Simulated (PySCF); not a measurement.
Geometry relaxation of C2H4F2

- system: C2H4F2 (1,1-difluoroethane)
- method: PBE0-D3(BJ)/def2-SVP geometry optimisation, gas phase (PySCF 2.14.0)

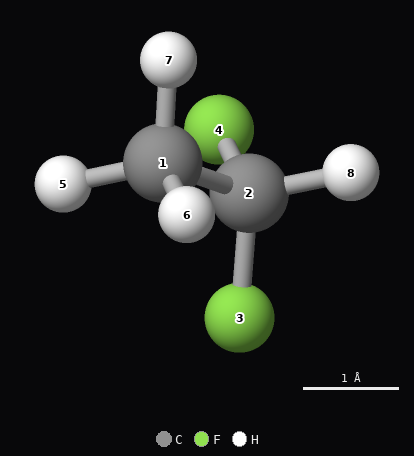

**Figure 1.** The structure as given in the input (ball-and-stick view, seen at a tilt; atoms are numbered from 1 in the order of the input).

Summary:

| quantity | value |
| --- | --- |
| outcome | converged |
| total energy | −277.815695 hartree |
| dipole moment | 2.07 D |
| point group | Cs |
| hardware | 1 CPU thread, shared host |
| wall time | 13 s |
| peak memory | 0.33 GiB |

The input:
```
{"job": {"xc": "PBE0", "basis": "def2-SVP", "d3": "d3bj", "grid": 1, "shake": 0.01, "kind": "geom"}, "charge": 0, "multiplicity": 1}
C     -0.760940    -0.182420     0.010060
C      0.696060     0.129970     0.061370
F      1.379200    -0.760470    -0.691480
F      1.007840     1.357570    -0.465250
H     -1.119540    -0.119660    -1.038090
H     -0.975940    -1.143430     0.403100
H     -1.308630     0.581420     0.591480
H      1.137080     0.117860     1.076350
```

The first line tells a small driver script what to run in PySCF; the rest is the geometry in Å.

Launched with:
```bash
OMP_NUM_THREADS=1 python <driver script> task.json out
```

The program's output:
```
step   0  E = -277.81331876  max force = 0.039376
step   1  E = -277.81412944  max force = 0.012016
step   2  E = -277.81517677  max force = 0.004479
step   3  E = -277.81538903  max force = 0.001014
step   4  E = -277.81550338  max force = 0.001970
step   5  E = -277.81561138  max force = 0.002481
step   6  E = -277.81567703  max force = 0.001432
step   7  E = -277.81569413  max force = 0.000482
step   8  E = -277.81569537  max force = 0.000125
optimisation converged
```

Trajectory as extended XYZ (Å, eV, eV/Å), 9 frames, from step=0 to step=8:
```
8
Properties=species:S:1:pos:R:3:forces:R:3 step=0 energy=-7559.68546
C    -0.7609   -0.1824    0.0101   -0.2641   2.0248  -0.7470
C     0.6961    0.1300    0.0614    0.9966   0.3329  -0.3154
F     1.3792   -0.7605   -0.6915    0.0709  -0.3396  -0.0156
F     1.0078    1.3576   -0.4652   -0.6481  -0.3424   0.2733
H    -1.1195   -0.1197   -1.0381    0.1797  -0.0849   0.2863
H    -0.9759   -1.1434    0.4031   -0.1558  -1.3023   0.5425
H    -1.3086    0.5814    0.5915    0.0172  -0.1964  -0.0519
H     1.1371    0.1179    1.0763   -0.1963  -0.0919   0.0278
8
Properties=species:S:1:pos:R:3:forces:R:3 step=1 energy=-7559.70752
C    -0.6728   -0.1143   -0.3839   -0.0719  -0.3806   0.6179
C     0.6201    0.0759    0.3573   -0.4971   0.1967   0.2749
F     1.6346   -0.5157   -0.2991    0.2261   0.1281  -0.1209
F     0.8913    1.3961    0.5193    0.2036  -0.0944  -0.3004
H    -0.5527    0.1465   -1.4355   -0.0073  -0.0202  -0.2969
H    -0.9855   -1.1686   -0.2475    0.0621   0.2485  -0.3821
H    -1.4513    0.5131    0.0703    0.0147   0.0671  -0.0307
H     0.5711   -0.3556    1.3656    0.0699  -0.1452   0.2383
8
Properties=species:S:1:pos:R:3:forces:R:3 step=2 energy=-7559.73602
C    -0.6767   -0.1250   -0.3730   -0.0325  -0.0395   0.2303
C     0.6101    0.0762    0.3795   -0.0710   0.1487  -0.0693
F     1.6334   -0.4956   -0.2875    0.1424  -0.2056  -0.0563
F     0.8985    1.3968    0.4837   -0.0910   0.0034   0.0320
H    -0.5415    0.1482   -1.4287    0.0194   0.0148   0.0183
H    -0.9949   -1.1752   -0.2971    0.0512   0.0167  -0.1182
H    -1.4635    0.5015    0.0693   -0.0029   0.0106  -0.0194
H     0.5893   -0.3495    1.4004   -0.0155   0.0508  -0.0174
8
Properties=species:S:1:pos:R:3:forces:R:3 step=3 energy=-7559.74179
C    -0.6779   -0.1269   -0.3650    0.0007   0.0380  -0.0063
C     0.6101    0.0778    0.3796   -0.0160   0.0144   0.0181
F     1.6331   -0.5113   -0.2823   -0.0028  -0.0417   0.0150
F     0.8943    1.3997    0.4703   -0.0158  -0.0320  -0.0069
H    -0.5369    0.1588   -1.4178   -0.0110   0.0332   0.0272
H    -0.9893   -1.1786   -0.3196    0.0331  -0.0451  -0.0247
H    -1.4693    0.4948    0.0762    0.0101  -0.0190   0.0022
H     0.5906   -0.3369    1.4053    0.0016   0.0521  -0.0247
8
Properties=species:S:1:pos:R:3:forces:R:3 step=4 energy=-7559.74490
C    -0.6788   -0.1275   -0.3610    0.0047   0.0335  -0.1013
C     0.6077    0.0792    0.3812    0.0408  -0.0578   0.0059
F     1.6266   -0.5303   -0.2731   -0.0364   0.0286   0.0381
F     0.8978    1.3996    0.4525    0.0252   0.0035  -0.0176
H    -0.5380    0.1787   -1.4081   -0.0142   0.0354   0.0194
H    -0.9745   -1.1844   -0.3430    0.0087  -0.0353   0.0223
H    -1.4759    0.4813    0.0861   -0.0132  -0.0340   0.0240
H     0.5898   -0.3192    1.4120   -0.0156   0.0261   0.0092
8
Properties=species:S:1:pos:R:3:forces:R:3 step=5 energy=-7559.74784
C    -0.6797   -0.1274   -0.3595    0.0235   0.0248  -0.1276
C     0.6060    0.0812    0.3822    0.0687  -0.0964  -0.0024
F     1.6193   -0.5562   -0.2567   -0.0578   0.0710   0.0451
F     0.9112    1.3986    0.4266    0.0339   0.0193  -0.0245
H    -0.5458    0.2106   -1.3974   -0.0146   0.0218   0.0057
H    -0.9517   -1.1912   -0.3720   -0.0113  -0.0083   0.0428
H    -1.4870    0.4559    0.1026   -0.0204  -0.0380   0.0346
H     0.5824   -0.2941    1.4208   -0.0220   0.0058   0.0264
8
Properties=species:S:1:pos:R:3:forces:R:3 step=6 energy=-7559.74963
C    -0.6793   -0.1263   -0.3614    0.0179   0.0098  -0.0737
C     0.6058    0.0821    0.3823    0.0458  -0.0697  -0.0150
F     1.6147   -0.5757   -0.2412   -0.0360   0.0546   0.0338
F     0.9260    1.3967    0.4050    0.0220   0.0213  -0.0139
H    -0.5564    0.2381   -1.3915   -0.0067   0.0045  -0.0014
H    -0.9332   -1.1947   -0.3923   -0.0173   0.0061   0.0275
H    -1.4947    0.4311    0.1184   -0.0141  -0.0233   0.0229
H     0.5716   -0.2739    1.4274   -0.0117  -0.0034   0.0197
8
Properties=species:S:1:pos:R:3:forces:R:3 step=7 energy=-7559.75010
C    -0.6786   -0.1256   -0.3640    0.0120   0.0017  -0.0132
C     0.6067    0.0820    0.3815    0.0138  -0.0248  -0.0057
F     1.6152   -0.5799   -0.2349   -0.0117   0.0173   0.0110
F     0.9327    1.3959    0.3991    0.0009   0.0121  -0.0073
H    -0.5621    0.2464   -1.3919   -0.0010  -0.0022  -0.0030
H    -0.9294   -1.1947   -0.3964   -0.0064   0.0043   0.0056
H    -1.4960    0.4218    0.1245   -0.0030  -0.0056   0.0066
H     0.5662   -0.2684    1.4287   -0.0047  -0.0030   0.0060
8
Properties=species:S:1:pos:R:3:forces:R:3 step=8 energy=-7559.75013
C    -0.6781   -0.1254   -0.3647    0.0014  -0.0019   0.0014
C     0.6071    0.0817    0.3812    0.0002  -0.0049  -0.0052
F     1.6159   -0.5786   -0.2351    0.0008   0.0035   0.0064
F     0.9326    1.3960    0.3997   -0.0020   0.0045  -0.0019
H    -0.5624    0.2454   -1.3931    0.0005  -0.0015  -0.0005
H    -0.9308   -1.1941   -0.3948   -0.0011   0.0002  -0.0008
H    -1.4949    0.4220    0.1249   -0.0004  -0.0005   0.0002
H     0.5653   -0.2696    1.4284    0.0006   0.0006   0.0003
```

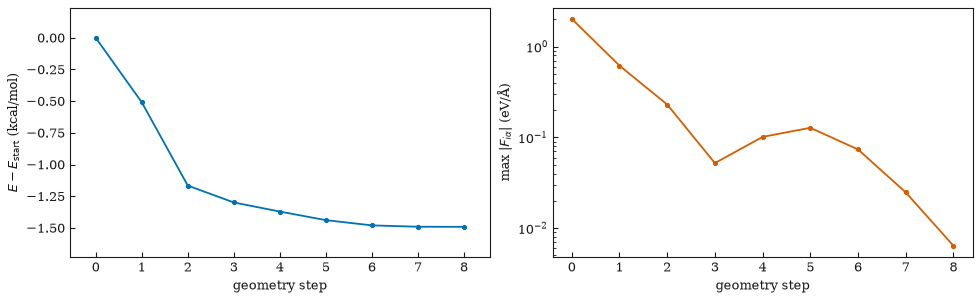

**Figure 2.** Progress of the relaxation, step by step (steps are counted from 0).

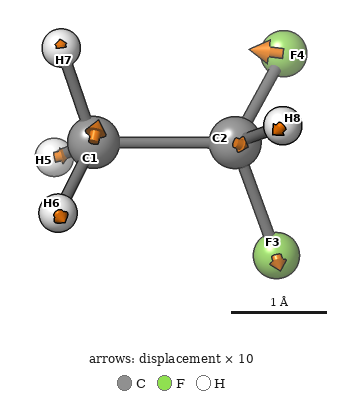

**Figure 3.** The starting structure with the displacements as orange arrows, magnified 10 times (ball-and-stick view, seen on its broad side). The two geometries are laid on each other by the best rigid fit. The largest move after the best rigid fit is that of F4, 0.038 Å. Largest moves by element: F 0.038 Å, C 0.028 Å, H 0.018 Å. Among the contacts that change: C1–H6 1.060 → 1.099 Å, C2–F4 1.372 → 1.354 Å, C1–H5 1.110 → 1.099 Å, C1–C2 1.491 → 1.500 Å. Among the angles that change: C1–C2–F4 113.4° → 110.3°, F3–C2–F4 105.1° → 107.5°. Over 8 geometry steps the energy falls by 1.49 kcal/mol. The largest force component goes from 2 to 0.0064 eV/Å. (Atoms are counted from 1 in the order of the input.)

Hardware: one thread of Arm Neoverse V1. The machine was shared with other jobs.
